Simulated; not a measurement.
# Run report: ZrH2SClF3, nudged elastic band

The run: nudged elastic band of ZrH2SClF3. Method and program: RKS PBE/def2-SVP.

It belongs to a series of runs on one base structure; here: band between the two ends. Figures and captions count atoms from 1; the log counts them from 0 in places.

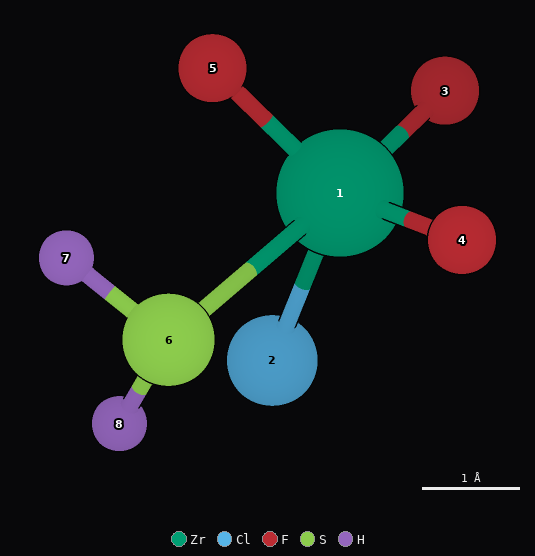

Figure 1. The starting structure (ball-and-stick view, seen at a tilt; atoms are numbered from 1 in the order of the input). Sticks mark near contacts. Bond lengths as drawn: Cl–Zr 2.39 Å, F–Zr 1.91 to 1.92 Å, H–S 1.36 Å and S–Zr 3.04 Å.

The input
```yaml
crystal:
  periodic: [false, false, false]
  atoms:
    - { symbol: Zr, position_ang: [0.021049, 0.049788, 0.042397] }
    - { symbol: Cl, position_ang: [0.363873, -0.050227, 2.40157] }
    - { symbol: F, position_ang: [1.807152, -0.079467, -0.607574] }
    - { symbol: F, position_ang: [-0.500946, 1.743591, -0.672343] }
    - { symbol: F, position_ang: [-0.75744, -1.494702, -0.787639] }
    - { symbol: S, position_ang: [-2.893086, 0.168939, 0.903436] }
    - { symbol: H, position_ang: [-3.136682, -1.148434, 0.654085] }
    - { symbol: H, position_ang: [-2.66402, -0.06229, 2.226167] }
basis:
  gaussian: { orbitals: def2-SVP }
hamiltonian:
  xc: pbe
neb:
  order_check: false
  images: 9
  f_tol: 0.05
  max_iterations: 60
  final_atoms:
    - { symbol: Zr, position_ang: [-0.17943904, 0.43804994, -0.01940931] }
    - { symbol: Cl, position_ang: [-0.23402761, 1.85665429, 1.89463165] }
    - { symbol: F, position_ang: [0.33760986, -1.37894501, 0.30819654] }
    - { symbol: F, position_ang: [1.35264282, 1.08641182, -0.95036791] }
    - { symbol: F, position_ang: [-1.53305041, 0.6748321, -1.35503933] }
    - { symbol: S, position_ang: [-2.64680323, -0.5787173, 1.32720049] }
    - { symbol: H, position_ang: [-2.81804931, -1.72496031, 0.6074272] }
    - { symbol: H, position_ang: [-2.03898307, -1.24612754, 2.34745968] }
  initial_path:
    images:
      - { positions_ang: [[0.021049, 0.049788, 0.042397], [0.363873, -0.050227, 2.40157], [1.807152, -0.079467, -0.607574], [-0.500946, 1.743591, -0.672343], [-0.75744, -1.494702, -0.787639], [-2.893086, 0.168939, 0.903436], [-3.136682, -1.148434, 0.654085], [-2.66402, -0.06229, 2.226167]] }
      - { positions_ang: [[0.01756986, 0.04024812, 0.03538188], [0.28732101, -0.03817581, 2.49670038], [1.82089389, -0.06216227, -0.61352138], [-0.58667204, 1.71738381, -0.67063177], [-0.78953032, -1.51952384, -0.76106213], [-2.85604956, 0.13409845, 0.89970406], [-3.20016547, -1.09534611, 0.54113134], [-2.45346737, -0.04932436, 2.23239662]] }
      - { positions_ang: [[0.01409071, 0.03070825, 0.02836676], [0.21076903, -0.02612462, 2.59183076], [1.83463578, -0.04485753, -0.61946875], [-0.67239809, 1.69117663, -0.66892054], [-0.82162063, -1.54434567, -0.73448526], [-2.81901311, 0.0992579, 0.89597212], [-3.26364894, -1.04225822, 0.42817768], [-2.24291475, -0.03635872, 2.23862623]] }
      - { positions_ang: [[0.01061157, 0.02116837, 0.02135163], [0.13421704, -0.01407343, 2.68696113], [1.84837767, -0.0275528, -0.62541613], [-0.75812413, 1.66496944, -0.6672093], [-0.85371095, -1.56916751, -0.70790838], [-2.78197667, 0.06441735, 0.89224018], [-3.32713242, -0.98917034, 0.31522402], [-2.03236212, -0.02339308, 2.24485585]] }
      - { positions_ang: [[0.00713242, 0.01162849, 0.01433651], [0.05766505, -0.00202224, 2.78209151], [1.86211956, -0.01024806, -0.63136351], [-0.84385017, 1.63876225, -0.66549807], [-0.88580126, -1.59398935, -0.68133151], [-2.74494022, 0.02957679, 0.88850825], [-3.39061589, -0.93608245, 0.20227036], [-1.8218095, -0.01042744, 2.25108546]] }
      - { positions_ang: [[0.00365328, 0.00208861, 0.00732139], [-0.01888693, 0.01002895, 2.87722189], [1.87586145, 0.00705667, -0.63731088], [-0.92957621, 1.61255507, -0.66378684], [-0.91789158, -1.61881118, -0.65475464], [-2.70790378, -0.00526376, 0.88477631], [-3.45409936, -0.88299456, 0.0893167], [-1.61125687, 0.00253819, 2.25731508]] }
      - { positions_ang: [[-0.03296519, 0.08928088, 0.00197525], [-0.06191507, 0.37935402, 2.68070384], [1.56821114, -0.27014366, -0.4482094], [-0.47313241, 1.50732642, -0.72110305], [-1.04092335, -1.16008253, -0.79481158], [-2.69568367, -0.11995447, 0.97326114], [-3.32688935, -1.05138771, 0.1929388], [-1.69680211, -0.24719495, 2.275344]] }
      - { positions_ang: [[-0.06958365, 0.17647315, -0.00337089], [-0.1049432, 0.74867909, 2.48418579], [1.26056082, -0.547344, -0.25910791], [-0.0166886, 1.40209777, -0.77841927], [-1.16395511, -0.70135387, -0.93486852], [-2.68346356, -0.23464518, 1.06174598], [-3.19967934, -1.21978086, 0.2965609], [-1.78234735, -0.4969281, 2.29337292]] }
      - { positions_ang: [[-0.10620212, 0.26366541, -0.00871703], [-0.14797134, 1.11800416, 2.28766775], [0.9529105, -0.82454434, -0.07000643], [0.4397552, 1.29686912, -0.83573548], [-1.28698688, -0.24262521, -1.07492546], [-2.67124345, -0.34933588, 1.15023082], [-3.07246933, -1.38817401, 0.400183], [-1.86789259, -0.74666125, 2.31140184]] }
      - { positions_ang: [[-0.14282058, 0.35085768, -0.01406317], [-0.19099947, 1.48732922, 2.0911497], [0.64526018, -1.10174467, 0.11909506], [0.89619901, 1.19164047, -0.8930517], [-1.41001865, 0.21610344, -1.21498239], [-2.65902334, -0.46402659, 1.23871565], [-2.94525932, -1.55656716, 0.5038051], [-1.95343783, -0.99639439, 2.32943076]] }
      - { positions_ang: [[-0.17943904, 0.43804994, -0.01940931], [-0.23402761, 1.85665429, 1.89463165], [0.33760986, -1.37894501, 0.30819654], [1.35264282, 1.08641182, -0.95036791], [-1.53305041, 0.6748321, -1.35503933], [-2.64680323, -0.5787173, 1.32720049], [-2.81804931, -1.72496031, 0.6074272], [-2.03898307, -1.24612754, 2.34745968]] }
```

Launched with:
```bash
dft run input.yaml --threads 4 --pin off --max-ram 5120MiB --backend cpu --events-out ev --progress --plain --runs-dir out
```

Output
```
Engine: dft, aarch64-unknown-linux-gnu
Functional definition: PBE
  parameter kappa = 0.804
  parameter beta = 0.06672455060314922
  exchange = pbe_x(kappa = kappa, mu = beta*pi^2/3)
  correlation = pbe_c(beta = beta)
1238 factors; their error is unknown
mean field evaluation 1: about -32794.6711 eV, gradient 6.0e1 eV
mean field evaluation 2: about -32717.5645 eV, gradient 2.3e2 eV
mean field evaluation 4: about -32800.2104 eV, gradient 1.3e1 eV
mean field evaluation 8: about -32800.5237 eV, gradient 1.3e-1 eV
mean field evaluation 16: about -32800.4636 eV, gradient 2.9e-4 eV
mean field -32800.46356917 eV, -1205.3948032144 hartree, gradient 6.5e-5 eV, S^2 0.000000; 0 other end points of the search recorded, 0 dependent functions left out
the calculation of the forces begins
reference -32800.46364689 eV, -1205.3948060704 hartree; 37, 37 occupied and 82, 82 virtual orbitals, 1238 factors
1238 factors; their error is unknown
mean field evaluation 32: about -32800.4816 eV, gradient 2.1e-3 eV
mean field -32800.48158367 eV, -1205.3954652348 hartree, gradient 4.5e-5 eV, S^2 0.000000; 0 other end points of the search recorded, 0 dependent functions left out
[... from here on the field's lines of each further geometry are left out, up to the last ...]
NEB iter   1: max|band force component| = 3.413e1 eV/Å  barrier→ = 13.5290 eV  barrier← = 13.5470 eV  Δτ_max = 0.2000 Å  (313 SCF iters)
NEB iter   2: max|band force component| = 7.893e0 eV/Å  barrier→ = 2.5728 eV  barrier← = 2.5908 eV  Δτ_max = 0.2000 Å  (301 SCF iters)
NEB iter   3: max|band force component| = 4.250e0 eV/Å  barrier→ = 1.1193 eV  barrier← = 1.1373 eV  Δτ_max = 0.2000 Å  (296 SCF iters)
NEB iter   4: max|band force component| = 1.380e0 eV/Å  barrier→ = 0.6683 eV  barrier← = 0.6863 eV  Δτ_max = 0.1952 Å  (281 SCF iters)
NEB iter   5: max|band force component| = 9.659e-1 eV/Å  barrier→ = 0.3920 eV  barrier← = 0.4100 eV  Δτ_max = 0.1968 Å  (294 SCF iters)
NEB iter   6: max|band force component| = 1.043e0 eV/Å  barrier→ = 0.3464 eV  barrier← = 0.3644 eV  Δτ_max = 0.1923 Å  (283 SCF iters)
NEB iter   7: max|band force component| = 9.778e-1 eV/Å  barrier→ = 0.3325 eV  barrier← = 0.3505 eV  Δτ_max = 0.1810 Å  (275 SCF iters)
NEB iter   8: max|band force component| = 8.431e-1 eV/Å  barrier→ = 0.3078 eV  barrier← = 0.3258 eV  Δτ_max = 0.1954 Å  (270 SCF iters)
NEB iter   9: max|band force component| = 8.502e-1 eV/Å  barrier→ = 0.2996 eV  barrier← = 0.3176 eV  Δτ_max = 0.0987 Å  (271 SCF iters)
NEB iter  10: max|band force component| = 2.115e-1 eV/Å  barrier→ = 0.2756 eV  barrier← = 0.2937 eV  CI = image 5  Δτ_max = 0.1945 Å  (262 SCF iters)
NEB iter  11: max|band force component| = 4.070e-1 eV/Å  barrier→ = 0.2476 eV  barrier← = 0.2657 eV  CI = image 5  Δτ_max = 0.0992 Å  (264 SCF iters)
NEB iter  12: max|band force component| = 2.242e-1 eV/Å  barrier→ = 0.2409 eV  barrier← = 0.2589 eV  CI = image 5  Δτ_max = 0.0987 Å  (250 SCF iters)
NEB iter  13: max|band force component| = 1.008e-1 eV/Å  barrier→ = 0.2354 eV  barrier← = 0.2534 eV  CI = image 5  Δτ_max = 0.0990 Å  (249 SCF iters)
NEB iter  14: max|band force component| = 1.075e-1 eV/Å  barrier→ = 0.2366 eV  barrier← = 0.2546 eV  CI = image 5  Δτ_max = 0.0431 Å  (243 SCF iters)
NEB iter  15: max|band force component| = 9.328e-2 eV/Å  barrier→ = 0.2363 eV  barrier← = 0.2543 eV  CI = image 5  Δτ_max = 0.0201 Å  (243 SCF iters)
NEB iter  16: max|band force component| = 6.960e-2 eV/Å  barrier→ = 0.2359 eV  barrier← = 0.2539 eV  CI = image 5  Δτ_max = 0.0499 Å  (247 SCF iters)
the calculation of the forces begins
reference -32800.45421761 eV, -1205.3944595509 hartree; 37, 37 occupied and 82, 82 virtual orbitals, 1238 factors
1238 factors; their error is unknown
mean field -32800.22820115 eV, -1205.3861535989 hartree, gradient 7.1e-5 eV, S^2 0.000000; 1 other end points of the search recorded, 0 dependent functions left out
the calculation of the forces begins
reference -32800.22827892 eV, -1205.3861564570 hartree; 37, 37 occupied and 82, 82 virtual orbitals, 1238 factors
NEB iter  17: max|band force component| = 3.767e-2 eV/Å  barrier→ = 0.2354 eV  barrier← = 0.2534 eV  CI = image 5  Δτ_max = 0.0000 Å  (509 SCF iters)
```

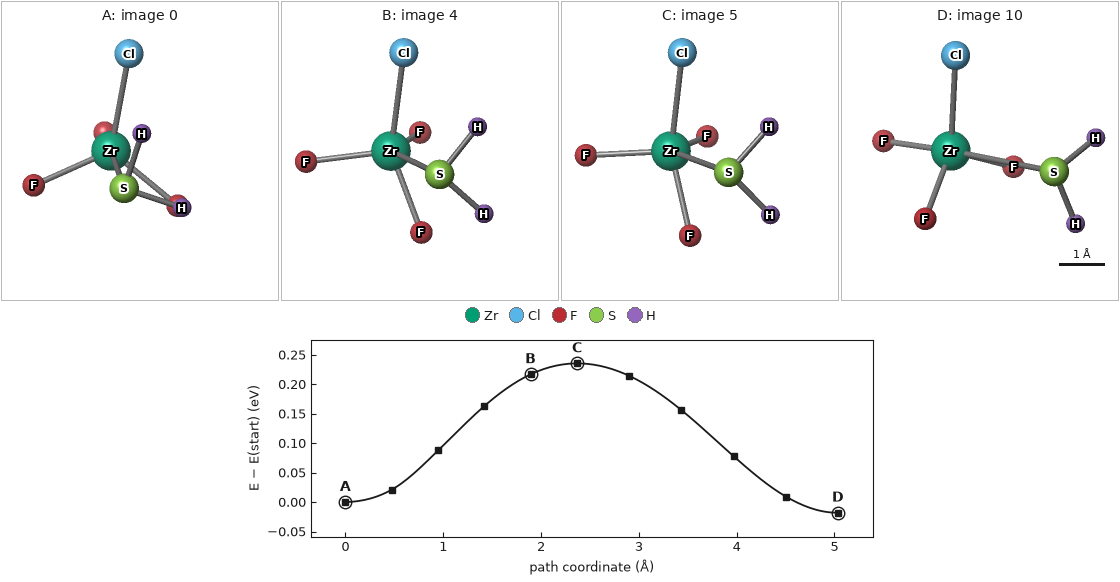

Figure 2. Images of the last band (counted from 0; ball-and-stick, seen at a tilt) above the energy along the path; the line is a cubic interpolation that uses the forces. The highest image is number 5, 0.235 eV above the start and 0.253 eV above the end (the climbing image); the end lies 0.018 eV below the start. The path is 5.04 Å long. The band converged in 17 iterations.

```
Total energy: -32800.22827892 eV, -1205.3861564570 hartree
Atom 0 at    -0.132308     0.297607    -0.027380 Å, force    -0.015398     0.008239    -0.013006 eV/Å
Atom 1 at     0.057578     1.042137     2.266797 Å, force    -0.001079     0.005166     0.008672 eV/Å
Atom 2 at     1.431463    -0.778372    -0.146808 Å, force     0.013925    -0.014312    -0.000748 eV/Å
Atom 3 at     0.140088     1.930470    -0.964070 Å, force    -0.004537     0.000925     0.001641 eV/Å
Atom 4 at    -1.249963    -0.649133    -1.294917 Å, force     0.008710    -0.001123    -0.001591 eV/Å
Atom 5 at    -2.705210    -0.336974     1.207193 Å, force     0.003767     0.014628     0.006668 eV/Å
Atom 6 at    -2.958317    -1.571158     0.687405 Å, force    -0.006754    -0.007988    -0.005020 eV/Å
Atom 7 at    -2.343432    -0.807380     2.431878 Å, force     0.001366    -0.005535     0.003383 eV/Å
Dipole moment:    -0.732165    -0.492985     0.333512 e Å
this run last wrote the band of iteration 17 to [file]
```

The last band as extended XYZ (Å, eV, eV/Å)
```
8
Properties=species:S:1:pos:R:3:forces:R:3 image=0 energy=-32800.46357
Zr    0.0210    0.0498    0.0424    0.0069  -0.0008  -0.0050
Cl    0.3639   -0.0502    2.4016    0.0001  -0.0004   0.0018
F     1.8072   -0.0795   -0.6076   -0.0040   0.0000   0.0008
F    -0.5009    1.7436   -0.6723   -0.0001   0.0070   0.0026
F    -0.7574   -1.4947   -0.7876   -0.0015  -0.0046   0.0013
S    -2.8931    0.1689    0.9034   -0.0025   0.0045  -0.0153
H    -3.1367   -1.1484    0.6541   -0.0008  -0.0028   0.0043
H    -2.6640   -0.0623    2.2262    0.0018  -0.0028   0.0093
8
Properties=species:S:1:pos:R:3:forces:R:3 image=1 energy=-32800.44244
Zr   -0.0065    0.0995    0.0383    0.0047  -0.0039  -0.0129
Cl    0.3309    0.1837    2.4024    0.0110  -0.0428   0.0125
F     1.7768   -0.2451   -0.5336    0.0119   0.0435  -0.0230
F    -0.4020    1.7897   -0.7575   -0.0334  -0.0267   0.0158
F    -0.8673   -1.3940   -0.8114    0.0231  -0.0341   0.0323
S    -2.8913    0.1325    1.0073    0.0008   0.0215  -0.0066
H    -3.1250   -1.1326    0.5564   -0.0081   0.0214  -0.0102
H    -2.5757   -0.3064    2.2583   -0.0099   0.0211  -0.0080
8
Properties=species:S:1:pos:R:3:forces:R:3 image=2 energy=-32800.37590
Zr   -0.0370    0.1533    0.0165    0.0049  -0.0240  -0.0140
Cl    0.2681    0.3969    2.3827    0.0176  -0.0670   0.0105
F     1.7266   -0.4119   -0.4236    0.0223   0.0668  -0.0360
F    -0.2624    1.8522   -0.8202   -0.0542  -0.0311   0.0219
F    -0.9657   -1.2295   -0.9513    0.0421  -0.0456   0.0566
S    -2.8834    0.0240    1.0633   -0.0148   0.0365  -0.0286
H    -3.0810   -1.2400    0.5917   -0.0093   0.0391  -0.0111
H    -2.5253   -0.4179    2.3009   -0.0087   0.0253   0.0008
8
Properties=species:S:1:pos:R:3:forces:R:3 image=3 energy=-32800.30043
Zr   -0.0671    0.1990   -0.0027   -0.0049   0.0054   0.0259
Cl    0.2049    0.6210    2.3526    0.0299  -0.0557   0.0147
F     1.6510   -0.5555   -0.3147    0.0510   0.0366  -0.0375
F    -0.1283    1.8849   -0.8847   -0.0504   0.0077   0.0090
F    -1.0527   -1.0535   -1.0903    0.0205  -0.0755   0.0318
S    -2.8374   -0.0882    1.1160   -0.0137   0.0165   0.0188
H    -3.0487   -1.3439    0.6301   -0.0171   0.0249  -0.0138
H    -2.4818   -0.5366    2.3538   -0.0152   0.0402  -0.0489
8
Properties=species:S:1:pos:R:3:forces:R:3 image=4 energy=-32800.24669
Zr   -0.0995    0.2473   -0.0164   -0.0303  -0.0114  -0.0092
Cl    0.1388    0.8470    2.3106    0.0204  -0.0206   0.0270
F     1.5496   -0.6791   -0.2168    0.0391   0.0137  -0.0226
F    -0.0047    1.9102   -0.9349   -0.0224   0.0115   0.0035
F    -1.1431   -0.8658   -1.2065    0.0227  -0.0359   0.0236
S    -2.7713   -0.2114    1.1607   -0.0105   0.0106   0.0121
H    -3.0060   -1.4591    0.6649   -0.0135   0.0122  -0.0097
H    -2.4239   -0.6619    2.3985   -0.0055   0.0198  -0.0247
8
Properties=species:S:1:pos:R:3:forces:R:3 image=5 energy=-32800.22820
Zr   -0.1323    0.2976   -0.0274   -0.0154   0.0082  -0.0130
Cl    0.0576    1.0421    2.2668   -0.0011   0.0052   0.0087
F     1.4315   -0.7784   -0.1468    0.0139  -0.0143  -0.0007
F     0.1401    1.9305   -0.9641   -0.0045   0.0009   0.0016
F    -1.2500   -0.6491   -1.2949    0.0087  -0.0011  -0.0016
S    -2.7052   -0.3370    1.2072    0.0038   0.0146   0.0067
H    -2.9583   -1.5712    0.6874   -0.0068  -0.0080  -0.0050
H    -2.3434   -0.8074    2.4319    0.0014  -0.0055   0.0034
8
Properties=species:S:1:pos:R:3:forces:R:3 image=6 energy=-32800.24931
Zr   -0.1291    0.3129   -0.0309   -0.0113   0.0042   0.0028
Cl   -0.0556    1.2567    2.1942   -0.0196   0.0272  -0.0113
F     1.2799   -0.9660    0.0006   -0.0139  -0.0243   0.0136
F     0.4258    1.8465   -1.0100    0.0365   0.0016  -0.0124
F    -1.3310   -0.4242   -1.3563   -0.0152   0.0341  -0.0160
S    -2.6611   -0.3969    1.2209    0.0076  -0.0063   0.0183
H    -2.9684   -1.6175    0.6964    0.0101  -0.0167   0.0028
H    -2.3207   -0.8843    2.4451    0.0058  -0.0199   0.0022
8
Properties=species:S:1:pos:R:3:forces:R:3 image=7 energy=-32800.30748
Zr   -0.1354    0.3597   -0.0375   -0.0067   0.0050  -0.0107
Cl   -0.1208    1.3761    2.1463   -0.0281   0.0526  -0.0166
F     1.0893   -1.0983    0.0353   -0.0433  -0.0258   0.0205
F     0.6916    1.7807   -0.9968    0.0596  -0.0163  -0.0116
F    -1.4442   -0.0973   -1.3813   -0.0207   0.0665  -0.0004
S    -2.6267   -0.4836    1.2559    0.0160  -0.0322   0.0284
H    -2.9477   -1.6810    0.6880    0.0121  -0.0290   0.0030
H    -2.2663   -1.0292    2.4502    0.0112  -0.0210  -0.0126
8
Properties=species:S:1:pos:R:3:forces:R:3 image=8 energy=-32800.38580
Zr   -0.1318    0.3857   -0.0415    0.0082   0.0223  -0.0137
Cl   -0.1639    1.5172    2.0723   -0.0294   0.0527  -0.0241
F     0.8556   -1.2415    0.1040   -0.0545  -0.0151   0.0200
F     0.9801    1.5985   -1.0026    0.0493  -0.0466   0.0018
F    -1.5098    0.2013   -1.3723   -0.0195   0.0728   0.0014
S    -2.6179   -0.5218    1.2751    0.0057  -0.0274   0.0106
H    -2.9407   -1.7067    0.6825    0.0195  -0.0271   0.0058
H    -2.2317   -1.1055    2.4426    0.0208  -0.0316  -0.0017
8
Properties=species:S:1:pos:R:3:forces:R:3 image=9 energy=-32800.45414
Zr   -0.1421    0.4111   -0.0384   -0.0067   0.0086   0.0046
Cl   -0.2026    1.6709    1.9892   -0.0161   0.0360  -0.0144
F     0.5945   -1.3394    0.1869   -0.0397  -0.0102   0.0138
F     1.2163    1.3520   -0.9874    0.0361  -0.0292  -0.0027
F    -1.5310    0.4757   -1.3610   -0.0127   0.0466  -0.0020
S    -2.6286   -0.5495    1.2883   -0.0004  -0.0152   0.0062
H    -2.8957   -1.7334    0.6664    0.0174  -0.0179  -0.0008
H    -2.1708   -1.1602    2.4160    0.0220  -0.0187  -0.0048
8
Properties=species:S:1:pos:R:3:forces:R:3 image=10 energy=-32800.48158
Zr   -0.1794    0.4380   -0.0194   -0.0071   0.0153   0.0200
Cl   -0.2340    1.8567    1.8946    0.0001  -0.0198  -0.0220
F     0.3376   -1.3789    0.3082    0.0000   0.0066  -0.0028
F     1.3526    1.0864   -0.9504    0.0005  -0.0015  -0.0007
F    -1.5331    0.6748   -1.3550    0.0065  -0.0007   0.0038
S    -2.6468   -0.5787    1.3272   -0.0033  -0.0002  -0.0127
H    -2.8180   -1.7250    0.6074    0.0015   0.0047   0.0082
H    -2.0390   -1.2461    2.3475    0.0018  -0.0042   0.0062
```

Results in brief

| quantity | value |
| --- | --- |
| outcome | converged |
| highest image above the start | 0.235 eV |
| highest image above the end | 0.253 eV |
| hardware | 4 threads of Arm Neoverse V1, 24 GiB of memory available, shared host |
| wall time | 4.4 min (CPU time 16 min) |
| peak memory | 0.18 GiB |

Whether the highest image is a saddle point, and of what order, was not checked.
